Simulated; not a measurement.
## SiH$_{3}$F: molecular dynamics (part 1 of 3)

System: SiH$_{3}$F.
Method: RKS PBE0/STO-3G.

One setting was made poor on purpose. It belongs to a series of runs on one base structure; here: dynamics from the start. Figures and captions count atoms from 1; the log counts them from 0 in places.

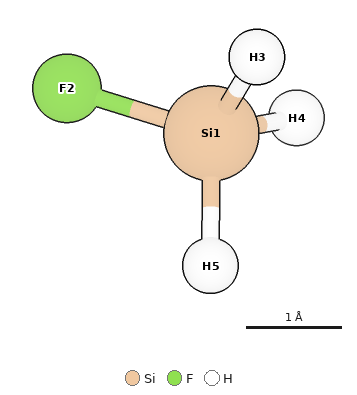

**Figure 1.** The input geometry (ball-and-stick view, seen at a tilt; atoms are numbered from 1 in the order of the input). Bond lengths as drawn: F–Si 1.65 Å and H–Si 1.45 Å.

Key numbers:

| quantity | value |
| --- | --- |
| outcome | finished |
| mean temperature over the second half | 325 K |
| trajectory | 150 steps, 75 fs |
| ensemble | nvt_langevin |
| temperature in the input | 300.0 K |
| time step | 0.5 fs |
| potential energy (last step) | −10506.7947 eV |
| mean-field energy (last step) | −10506.7947 eV |
| largest force (length of the vector) (last step) | 2.695 eV/Å |
| hardware | 1 thread of Arm Neoverse V1, 24 GiB of memory available, shared host |
| wall time | 68 s |
| peak memory | 0.072 GiB |

Notes:

A deliberately poor setting: friction. So short a trajectory is not equilibrated. The logged temperature at the start can lie below the typed one, since it is counted over all degrees of freedom.

The input:
```yaml
crystal:
  periodic: [false, false, false]
  atoms:
    - { symbol: Si, position_ang: [0.000287, 0.0, -0.007334] }
    - { symbol: F, position_ang: [8.4e-05, 0.0, 1.638944] }
    - { symbol: H, position_ang: [1.361756, 0.0, -0.499902] }
    - { symbol: H, position_ang: [-0.680364, 1.17901, -0.500154] }
    - { symbol: H, position_ang: [-0.680364, -1.17901, -0.500154] }
basis:
  gaussian: { orbitals: STO-3G }
hamiltonian:
  xc: pbe0
md:
  timestep: 0.5
  n_steps: 150
  ensemble: nvt_langevin
  temperature: 300.0
  initial_velocities: maxwell_boltzmann
  seed: 593899
  friction: 0.5
```

Command:
```bash
dft run input.yaml --threads 1 --pin off --max-ram 2048MiB --backend cpu --events-out ev --progress --plain --runs-dir out
```

Output:
```
Engine: dft, aarch64-unknown-linux-gnu
Functional definition: PBE0
  parameter a = 0.25
  parameter kappa = 0.804
  parameter beta = 0.06672455060314922
  exchange = (1 - a)*pbe_x(kappa = kappa, mu = beta*pi^2/3) + a*exact_x
  correlation = pbe_c(beta = beta)
226 factors; integrals over basis functions are off by at most 8.4e-6 eV
mean field evaluation 1: about -10505.6219 eV, gradient 1.8e1 eV
mean field evaluation 2: about -10505.9362 eV, gradient 1.7e1 eV
mean field evaluation 4: about -10506.9185 eV, gradient 1.9e-1 eV
mean field evaluation 8: about -10506.9088 eV, gradient 7.3e-4 eV
mean field -10506.90878735 eV, -386.1217760965 hartree, gradient 2.9e-5 eV, S^2 0.000000; 0 other end points of the search recorded, 0 dependent functions left out
the calculation of the forces begins
reference -10506.90879706 eV, -386.1217764533 hartree; 13, 13 occupied and 4, 4 virtual orbitals, 226 factors
md step     0: t =     0.00 fs  T =   240.0 K  F+E_penalty+E_count = -10506.90878735 eV  E_kin = 0.155112 eV  (20 SCF iters)
these checks for a lower state are left out or cut short: starts, cluster_reference, orbital_swaps, neighbouring_geometries, increment
226 factors; integrals over basis functions are off by at most 8.5e-6 eV
mean field evaluation 16: about -10506.9062 eV, gradient 4.6e-4 eV
mean field -10506.90615648 eV, -386.1216794138 hartree, gradient 2.3e-5 eV, S^2 0.000000; 0 other end points of the search recorded, 0 dependent functions left out
the calculation of the forces begins
reference -10506.90616618 eV, -386.1216797702 hartree; 13, 13 occupied and 4, 4 virtual orbitals, 226 factors
md step     1: t =     0.50 fs  T =   287.2 K  F+E_penalty+E_count = -10506.90615648 eV  E_kin = 0.185586 eV  (18 SCF iters)
[... from here on the SCF iterations and repeated set-up lines of each step are left out, up to the last step ...]
md step     2: t =     1.00 fs  T =   333.8 K  F+E_penalty+E_count = -10506.90053064 eV  E_kin = 0.215753 eV  (19 SCF iters)
md step     3: t =     1.50 fs  T =   426.8 K  F+E_penalty+E_count = -10506.89218790 eV  E_kin = 0.275843 eV  (21 SCF iters)
md step     4: t =     2.00 fs  T =   405.8 K  F+E_penalty+E_count = -10506.87955005 eV  E_kin = 0.262299 eV  (21 SCF iters)
md step     5: t =     2.50 fs  T =   270.4 K  F+E_penalty+E_count = -10506.86821708 eV  E_kin = 0.174760 eV  (18 SCF iters)
md step     6: t =     3.00 fs  T =   280.5 K  F+E_penalty+E_count = -10506.86225533 eV  E_kin = 0.181255 eV  (18 SCF iters)
md step     7: t =     3.50 fs  T =   332.2 K  F+E_penalty+E_count = -10506.85627660 eV  E_kin = 0.214671 eV  (18 SCF iters)
md step     8: t =     4.00 fs  T =   361.0 K  F+E_penalty+E_count = -10506.85545533 eV  E_kin = 0.233310 eV  (18 SCF iters)
md step     9: t =     4.50 fs  T =   404.9 K  F+E_penalty+E_count = -10506.86058638 eV  E_kin = 0.261714 eV  (19 SCF iters)
md step    10: t =     5.00 fs  T =   501.9 K  F+E_penalty+E_count = -10506.86293632 eV  E_kin = 0.324388 eV  (18 SCF iters)
md step    11: t =     5.50 fs  T =   497.5 K  F+E_penalty+E_count = -10506.86759676 eV  E_kin = 0.321565 eV  (20 SCF iters)
md step    12: t =     6.00 fs  T =   354.2 K  F+E_penalty+E_count = -10506.87462992 eV  E_kin = 0.228914 eV  (18 SCF iters)
md step    13: t =     6.50 fs  T =   594.1 K  F+E_penalty+E_count = -10506.87867961 eV  E_kin = 0.383973 eV  (20 SCF iters)
md step    14: t =     7.00 fs  T =   444.7 K  F+E_penalty+E_count = -10506.88032410 eV  E_kin = 0.287409 eV  (20 SCF iters)
md step    15: t =     7.50 fs  T =   572.5 K  F+E_penalty+E_count = -10506.87623057 eV  E_kin = 0.370023 eV  (20 SCF iters)
md step    16: t =     8.00 fs  T =   259.8 K  F+E_penalty+E_count = -10506.87038957 eV  E_kin = 0.167931 eV  (21 SCF iters)
md step    17: t =     8.50 fs  T =   247.1 K  F+E_penalty+E_count = -10506.87291464 eV  E_kin = 0.159687 eV  (18 SCF iters)
md step    18: t =     9.00 fs  T =   234.0 K  F+E_penalty+E_count = -10506.87380266 eV  E_kin = 0.151237 eV  (19 SCF iters)
md step    19: t =     9.50 fs  T =   306.6 K  F+E_penalty+E_count = -10506.87151382 eV  E_kin = 0.198163 eV  (18 SCF iters)
md step    20: t =    10.00 fs  T =   293.6 K  F+E_penalty+E_count = -10506.86670013 eV  E_kin = 0.189767 eV  (20 SCF iters)
md step    21: t =    10.50 fs  T =   275.1 K  F+E_penalty+E_count = -10506.85940040 eV  E_kin = 0.177799 eV  (18 SCF iters)
md step    22: t =    11.00 fs  T =   460.1 K  F+E_penalty+E_count = -10506.85421433 eV  E_kin = 0.297390 eV  (18 SCF iters)
md step    23: t =    11.50 fs  T =   253.6 K  F+E_penalty+E_count = -10506.85256240 eV  E_kin = 0.163871 eV  (18 SCF iters)
md step    24: t =    12.00 fs  T =   328.7 K  F+E_penalty+E_count = -10506.85075486 eV  E_kin = 0.212418 eV  (18 SCF iters)
md step    25: t =    12.50 fs  T =   386.2 K  F+E_penalty+E_count = -10506.84593355 eV  E_kin = 0.249583 eV  (18 SCF iters)
md step    26: t =    13.00 fs  T =   321.5 K  F+E_penalty+E_count = -10506.83566181 eV  E_kin = 0.207773 eV  (20 SCF iters)
md step    27: t =    13.50 fs  T =   426.1 K  F+E_penalty+E_count = -10506.82069678 eV  E_kin = 0.275395 eV  (21 SCF iters)
md step    28: t =    14.00 fs  T =   343.8 K  F+E_penalty+E_count = -10506.79976856 eV  E_kin = 0.222189 eV  (21 SCF iters)
md step    29: t =    14.50 fs  T =   285.4 K  F+E_penalty+E_count = -10506.78133944 eV  E_kin = 0.184430 eV  (21 SCF iters)
md step    30: t =    15.00 fs  T =   353.0 K  F+E_penalty+E_count = -10506.75479946 eV  E_kin = 0.228147 eV  (21 SCF iters)
md step    31: t =    15.50 fs  T =   237.2 K  F+E_penalty+E_count = -10506.73146240 eV  E_kin = 0.153283 eV  (18 SCF iters)
md step    32: t =    16.00 fs  T =   392.8 K  F+E_penalty+E_count = -10506.73267636 eV  E_kin = 0.253885 eV  (17 SCF iters)
md step    33: t =    16.50 fs  T =   379.4 K  F+E_penalty+E_count = -10506.74126468 eV  E_kin = 0.245179 eV  (21 SCF iters)
md step    34: t =    17.00 fs  T =   419.9 K  F+E_penalty+E_count = -10506.75303851 eV  E_kin = 0.271405 eV  (20 SCF iters)
md step    35: t =    17.50 fs  T =   426.9 K  F+E_penalty+E_count = -10506.76334909 eV  E_kin = 0.275891 eV  (20 SCF iters)
md step    36: t =    18.00 fs  T =   415.3 K  F+E_penalty+E_count = -10506.76407763 eV  E_kin = 0.268439 eV  (20 SCF iters)
md step    37: t =    18.50 fs  T =   466.5 K  F+E_penalty+E_count = -10506.76327159 eV  E_kin = 0.301530 eV  (20 SCF iters)
md step    38: t =    19.00 fs  T =   525.0 K  F+E_penalty+E_count = -10506.76260744 eV  E_kin = 0.339304 eV  (20 SCF iters)
md step    39: t =    19.50 fs  T =   555.3 K  F+E_penalty+E_count = -10506.75716356 eV  E_kin = 0.358877 eV  (21 SCF iters)
md step    40: t =    20.00 fs  T =   348.7 K  F+E_penalty+E_count = -10506.75102231 eV  E_kin = 0.225347 eV  (19 SCF iters)
md step    41: t =    20.50 fs  T =   351.3 K  F+E_penalty+E_count = -10506.74580547 eV  E_kin = 0.227014 eV  (20 SCF iters)
md step    42: t =    21.00 fs  T =   258.1 K  F+E_penalty+E_count = -10506.73863633 eV  E_kin = 0.166784 eV  (20 SCF iters)
md step    43: t =    21.50 fs  T =   196.2 K  F+E_penalty+E_count = -10506.73866090 eV  E_kin = 0.126789 eV  (19 SCF iters)
md step    44: t =    22.00 fs  T =   204.2 K  F+E_penalty+E_count = -10506.74437920 eV  E_kin = 0.131997 eV  (19 SCF iters)
md step    45: t =    22.50 fs  T =   252.3 K  F+E_penalty+E_count = -10506.74243210 eV  E_kin = 0.163075 eV  (18 SCF iters)
md step    46: t =    23.00 fs  T =   202.9 K  F+E_penalty+E_count = -10506.73995419 eV  E_kin = 0.131126 eV  (15 SCF iters)
md step    47: t =    23.50 fs  T =   327.6 K  F+E_penalty+E_count = -10506.73709358 eV  E_kin = 0.211738 eV  (19 SCF iters)
md step    48: t =    24.00 fs  T =   241.9 K  F+E_penalty+E_count = -10506.72864312 eV  E_kin = 0.156365 eV  (19 SCF iters)
md step    49: t =    24.50 fs  T =   223.5 K  F+E_penalty+E_count = -10506.72230813 eV  E_kin = 0.144460 eV  (19 SCF iters)
md step    50: t =    25.00 fs  T =   287.5 K  F+E_penalty+E_count = -10506.71650043 eV  E_kin = 0.185828 eV  (18 SCF iters)
md step    51: t =    25.50 fs  T =   208.7 K  F+E_penalty+E_count = -10506.71018062 eV  E_kin = 0.134873 eV  (18 SCF iters)
md step    52: t =    26.00 fs  T =   238.9 K  F+E_penalty+E_count = -10506.70459776 eV  E_kin = 0.154391 eV  (18 SCF iters)
md step    53: t =    26.50 fs  T =   281.4 K  F+E_penalty+E_count = -10506.69961411 eV  E_kin = 0.181857 eV  (18 SCF iters)
md step    54: t =    27.00 fs  T =   321.2 K  F+E_penalty+E_count = -10506.69733756 eV  E_kin = 0.207595 eV  (20 SCF iters)
md step    55: t =    27.50 fs  T =   209.1 K  F+E_penalty+E_count = -10506.69638477 eV  E_kin = 0.135113 eV  (19 SCF iters)
md step    56: t =    28.00 fs  T =   229.5 K  F+E_penalty+E_count = -10506.69736225 eV  E_kin = 0.148297 eV  (18 SCF iters)
md step    57: t =    28.50 fs  T =   288.2 K  F+E_penalty+E_count = -10506.69375643 eV  E_kin = 0.186284 eV  (18 SCF iters)
md step    58: t =    29.00 fs  T =   166.1 K  F+E_penalty+E_count = -10506.68613727 eV  E_kin = 0.107327 eV  (18 SCF iters)
md step    59: t =    29.50 fs  T =   280.5 K  F+E_penalty+E_count = -10506.68736012 eV  E_kin = 0.181296 eV  (19 SCF iters)
md step    60: t =    30.00 fs  T =   427.7 K  F+E_penalty+E_count = -10506.69422628 eV  E_kin = 0.276401 eV  (19 SCF iters)
md step    61: t =    30.50 fs  T =   295.2 K  F+E_penalty+E_count = -10506.70099540 eV  E_kin = 0.190809 eV  (18 SCF iters)
md step    62: t =    31.00 fs  T =   260.7 K  F+E_penalty+E_count = -10506.70843635 eV  E_kin = 0.168462 eV  (18 SCF iters)
md step    63: t =    31.50 fs  T =   167.7 K  F+E_penalty+E_count = -10506.71468919 eV  E_kin = 0.108397 eV  (19 SCF iters)
md step    64: t =    32.00 fs  T =   284.6 K  F+E_penalty+E_count = -10506.71951918 eV  E_kin = 0.183948 eV  (19 SCF iters)
md step    65: t =    32.50 fs  T =   515.9 K  F+E_penalty+E_count = -10506.71987657 eV  E_kin = 0.333455 eV  (20 SCF iters)
md step    66: t =    33.00 fs  T =   522.9 K  F+E_penalty+E_count = -10506.71593207 eV  E_kin = 0.337961 eV  (20 SCF iters)
md step    67: t =    33.50 fs  T =   421.8 K  F+E_penalty+E_count = -10506.72116436 eV  E_kin = 0.272593 eV  (21 SCF iters)
md step    68: t =    34.00 fs  T =   219.5 K  F+E_penalty+E_count = -10506.73344620 eV  E_kin = 0.141875 eV  (20 SCF iters)
md step    69: t =    34.50 fs  T =   238.8 K  F+E_penalty+E_count = -10506.74924313 eV  E_kin = 0.154359 eV  (19 SCF iters)
md step    70: t =    35.00 fs  T =   230.7 K  F+E_penalty+E_count = -10506.75868198 eV  E_kin = 0.149116 eV  (18 SCF iters)
md step    71: t =    35.50 fs  T =   411.9 K  F+E_penalty+E_count = -10506.76751383 eV  E_kin = 0.266188 eV  (20 SCF iters)
md step    72: t =    36.00 fs  T =   224.1 K  F+E_penalty+E_count = -10506.78273967 eV  E_kin = 0.144850 eV  (20 SCF iters)
md step    73: t =    36.50 fs  T =   316.9 K  F+E_penalty+E_count = -10506.80051702 eV  E_kin = 0.204823 eV  (20 SCF iters)
md step    74: t =    37.00 fs  T =   273.6 K  F+E_penalty+E_count = -10506.81002934 eV  E_kin = 0.176841 eV  (21 SCF iters)
md step    75: t =    37.50 fs  T =   293.1 K  F+E_penalty+E_count = -10506.81045344 eV  E_kin = 0.189433 eV  (19 SCF iters)
md step    76: t =    38.00 fs  T =   437.9 K  F+E_penalty+E_count = -10506.80954420 eV  E_kin = 0.283038 eV  (18 SCF iters)
md step    77: t =    38.50 fs  T =   308.8 K  F+E_penalty+E_count = -10506.80638825 eV  E_kin = 0.199568 eV  (20 SCF iters)
md step    78: t =    39.00 fs  T =   329.4 K  F+E_penalty+E_count = -10506.79477632 eV  E_kin = 0.212873 eV  (20 SCF iters)
md step    79: t =    39.50 fs  T =   231.6 K  F+E_penalty+E_count = -10506.76739493 eV  E_kin = 0.149676 eV  (20 SCF iters)
md step    80: t =    40.00 fs  T =   372.5 K  F+E_penalty+E_count = -10506.73152721 eV  E_kin = 0.240749 eV  (21 SCF iters)
md step    81: t =    40.50 fs  T =   250.3 K  F+E_penalty+E_count = -10506.70576195 eV  E_kin = 0.161768 eV  (18 SCF iters)
md step    82: t =    41.00 fs  T =   292.0 K  F+E_penalty+E_count = -10506.69202296 eV  E_kin = 0.188702 eV  (17 SCF iters)
md step    83: t =    41.50 fs  T =   513.4 K  F+E_penalty+E_count = -10506.69186672 eV  E_kin = 0.331780 eV  (18 SCF iters)
md step    84: t =    42.00 fs  T =   706.6 K  F+E_penalty+E_count = -10506.71167588 eV  E_kin = 0.456703 eV  (20 SCF iters)
md step    85: t =    42.50 fs  T =   756.9 K  F+E_penalty+E_count = -10506.75250956 eV  E_kin = 0.489212 eV  (20 SCF iters)
md step    86: t =    43.00 fs  T =   726.9 K  F+E_penalty+E_count = -10506.79119374 eV  E_kin = 0.469818 eV  (20 SCF iters)
md step    87: t =    43.50 fs  T =   483.9 K  F+E_penalty+E_count = -10506.80901095 eV  E_kin = 0.312747 eV  (21 SCF iters)
md step    88: t =    44.00 fs  T =   406.5 K  F+E_penalty+E_count = -10506.81215173 eV  E_kin = 0.262738 eV  (20 SCF iters)
md step    89: t =    44.50 fs  T =   201.8 K  F+E_penalty+E_count = -10506.81073935 eV  E_kin = 0.130446 eV  (20 SCF iters)
md step    90: t =    45.00 fs  T =   271.6 K  F+E_penalty+E_count = -10506.80884675 eV  E_kin = 0.175512 eV  (17 SCF iters)
md step    91: t =    45.50 fs  T =   313.4 K  F+E_penalty+E_count = -10506.80142457 eV  E_kin = 0.202546 eV  (18 SCF iters)
md step    92: t =    46.00 fs  T =   305.9 K  F+E_penalty+E_count = -10506.78917231 eV  E_kin = 0.197722 eV  (18 SCF iters)
md step    93: t =    46.50 fs  T =   162.8 K  F+E_penalty+E_count = -10506.77785792 eV  E_kin = 0.105192 eV  (18 SCF iters)
md step    94: t =    47.00 fs  T =   254.8 K  F+E_penalty+E_count = -10506.76686810 eV  E_kin = 0.164658 eV  (18 SCF iters)
md step    95: t =    47.50 fs  T =   292.2 K  F+E_penalty+E_count = -10506.75166787 eV  E_kin = 0.188820 eV  (20 SCF iters)
md step    96: t =    48.00 fs  T =   240.4 K  F+E_penalty+E_count = -10506.73760007 eV  E_kin = 0.155350 eV  (20 SCF iters)
md step    97: t =    48.50 fs  T =   243.4 K  F+E_penalty+E_count = -10506.72852194 eV  E_kin = 0.157290 eV  (18 SCF iters)
md step    98: t =    49.00 fs  T =    92.2 K  F+E_penalty+E_count = -10506.72003311 eV  E_kin = 0.059590 eV  (18 SCF iters)
md step    99: t =    49.50 fs  T =    99.9 K  F+E_penalty+E_count = -10506.72204158 eV  E_kin = 0.064536 eV  (18 SCF iters)
md step   100: t =    50.00 fs  T =   102.2 K  F+E_penalty+E_count = -10506.74143702 eV  E_kin = 0.066083 eV  (18 SCF iters)
md step   101: t =    50.50 fs  T =   150.7 K  F+E_penalty+E_count = -10506.76148416 eV  E_kin = 0.097398 eV  (16 SCF iters)
md step   102: t =    51.00 fs  T =   255.7 K  F+E_penalty+E_count = -10506.77674601 eV  E_kin = 0.165260 eV  (18 SCF iters)
md step   103: t =    51.50 fs  T =   326.0 K  F+E_penalty+E_count = -10506.78129682 eV  E_kin = 0.210662 eV  (19 SCF iters)
md step   104: t =    52.00 fs  T =   426.0 K  F+E_penalty+E_count = -10506.77720581 eV  E_kin = 0.275318 eV  (20 SCF iters)
md step   105: t =    52.50 fs  T =   346.6 K  F+E_penalty+E_count = -10506.77191056 eV  E_kin = 0.224006 eV  (20 SCF iters)
md step   106: t =    53.00 fs  T =   289.4 K  F+E_penalty+E_count = -10506.76359910 eV  E_kin = 0.187034 eV  (18 SCF iters)
md step   107: t =    53.50 fs  T =   138.8 K  F+E_penalty+E_count = -10506.75522979 eV  E_kin = 0.089729 eV  (19 SCF iters)
md step   108: t =    54.00 fs  T =    70.6 K  F+E_penalty+E_count = -10506.74896470 eV  E_kin = 0.045617 eV  (19 SCF iters)
md step   109: t =    54.50 fs  T =   176.9 K  F+E_penalty+E_count = -10506.74992955 eV  E_kin = 0.114326 eV  (19 SCF iters)
md step   110: t =    55.00 fs  T =   189.1 K  F+E_penalty+E_count = -10506.75651808 eV  E_kin = 0.122215 eV  (18 SCF iters)
md step   111: t =    55.50 fs  T =   239.0 K  F+E_penalty+E_count = -10506.76982731 eV  E_kin = 0.154455 eV  (18 SCF iters)
md step   112: t =    56.00 fs  T =   318.1 K  F+E_penalty+E_count = -10506.79443929 eV  E_kin = 0.205618 eV  (18 SCF iters)
md step   113: t =    56.50 fs  T =   488.1 K  F+E_penalty+E_count = -10506.82211592 eV  E_kin = 0.315481 eV  (21 SCF iters)
md step   114: t =    57.00 fs  T =   419.9 K  F+E_penalty+E_count = -10506.83951493 eV  E_kin = 0.271359 eV  (20 SCF iters)
md step   115: t =    57.50 fs  T =   518.9 K  F+E_penalty+E_count = -10506.85363378 eV  E_kin = 0.335396 eV  (20 SCF iters)
md step   116: t =    58.00 fs  T =   277.0 K  F+E_penalty+E_count = -10506.86331487 eV  E_kin = 0.179007 eV  (19 SCF iters)
md step   117: t =    58.50 fs  T =   667.9 K  F+E_penalty+E_count = -10506.86503679 eV  E_kin = 0.431668 eV  (20 SCF iters)
md step   118: t =    59.00 fs  T =   665.9 K  F+E_penalty+E_count = -10506.86202606 eV  E_kin = 0.430371 eV  (20 SCF iters)
md step   119: t =    59.50 fs  T =   418.0 K  F+E_penalty+E_count = -10506.85799520 eV  E_kin = 0.270168 eV  (21 SCF iters)
md step   120: t =    60.00 fs  T =   445.0 K  F+E_penalty+E_count = -10506.85799153 eV  E_kin = 0.287623 eV  (18 SCF iters)
md step   121: t =    60.50 fs  T =   372.6 K  F+E_penalty+E_count = -10506.86036759 eV  E_kin = 0.240832 eV  (18 SCF iters)
md step   122: t =    61.00 fs  T =   177.4 K  F+E_penalty+E_count = -10506.86096370 eV  E_kin = 0.114648 eV  (18 SCF iters)
md step   123: t =    61.50 fs  T =   264.8 K  F+E_penalty+E_count = -10506.86429873 eV  E_kin = 0.171148 eV  (20 SCF iters)
md step   124: t =    62.00 fs  T =   413.2 K  F+E_penalty+E_count = -10506.86702430 eV  E_kin = 0.267079 eV  (20 SCF iters)
md step   125: t =    62.50 fs  T =   338.8 K  F+E_penalty+E_count = -10506.86057724 eV  E_kin = 0.218966 eV  (21 SCF iters)
md step   126: t =    63.00 fs  T =   361.5 K  F+E_penalty+E_count = -10506.85208974 eV  E_kin = 0.233617 eV  (18 SCF iters)
md step   127: t =    63.50 fs  T =   208.5 K  F+E_penalty+E_count = -10506.84679144 eV  E_kin = 0.134740 eV  (18 SCF iters)
md step   128: t =    64.00 fs  T =   341.6 K  F+E_penalty+E_count = -10506.84574570 eV  E_kin = 0.220777 eV  (21 SCF iters)
md step   129: t =    64.50 fs  T =   426.9 K  F+E_penalty+E_count = -10506.83779378 eV  E_kin = 0.275881 eV  (21 SCF iters)
md step   130: t =    65.00 fs  T =   392.4 K  F+E_penalty+E_count = -10506.81666814 eV  E_kin = 0.253640 eV  (21 SCF iters)
md step   131: t =    65.50 fs  T =   244.7 K  F+E_penalty+E_count = -10506.78576835 eV  E_kin = 0.158144 eV  (20 SCF iters)
md step   132: t =    66.00 fs  T =   136.7 K  F+E_penalty+E_count = -10506.76390022 eV  E_kin = 0.088350 eV  (18 SCF iters)
md step   133: t =    66.50 fs  T =   353.4 K  F+E_penalty+E_count = -10506.76316491 eV  E_kin = 0.228389 eV  (18 SCF iters)
md step   134: t =    67.00 fs  T =   372.6 K  F+E_penalty+E_count = -10506.77274688 eV  E_kin = 0.240798 eV  (21 SCF iters)
md step   135: t =    67.50 fs  T =   465.9 K  F+E_penalty+E_count = -10506.78195224 eV  E_kin = 0.301088 eV  (21 SCF iters)
md step   136: t =    68.00 fs  T =   322.0 K  F+E_penalty+E_count = -10506.78321162 eV  E_kin = 0.208139 eV  (21 SCF iters)
md step   137: t =    68.50 fs  T =   361.9 K  F+E_penalty+E_count = -10506.78199039 eV  E_kin = 0.233878 eV  (21 SCF iters)
md step   138: t =    69.00 fs  T =   384.8 K  F+E_penalty+E_count = -10506.77715791 eV  E_kin = 0.248690 eV  (20 SCF iters)
md step   139: t =    69.50 fs  T =   316.5 K  F+E_penalty+E_count = -10506.77220585 eV  E_kin = 0.204533 eV  (21 SCF iters)
md step   140: t =    70.00 fs  T =   174.9 K  F+E_penalty+E_count = -10506.76535903 eV  E_kin = 0.113029 eV  (18 SCF iters)
md step   141: t =    70.50 fs  T =   263.2 K  F+E_penalty+E_count = -10506.75930893 eV  E_kin = 0.170138 eV  (18 SCF iters)
md step   142: t =    71.00 fs  T =   214.6 K  F+E_penalty+E_count = -10506.76136503 eV  E_kin = 0.138700 eV  (19 SCF iters)
md step   143: t =    71.50 fs  T =   257.1 K  F+E_penalty+E_count = -10506.76383689 eV  E_kin = 0.166193 eV  (20 SCF iters)
md step   144: t =    72.00 fs  T =   236.4 K  F+E_penalty+E_count = -10506.76329373 eV  E_kin = 0.152816 eV  (20 SCF iters)
md step   145: t =    72.50 fs  T =   249.2 K  F+E_penalty+E_count = -10506.76238312 eV  E_kin = 0.161048 eV  (18 SCF iters)
md step   146: t =    73.00 fs  T =   139.7 K  F+E_penalty+E_count = -10506.76413995 eV  E_kin = 0.090311 eV  (18 SCF iters)
md step   147: t =    73.50 fs  T =   233.2 K  F+E_penalty+E_count = -10506.76807911 eV  E_kin = 0.150739 eV  (19 SCF iters)
```
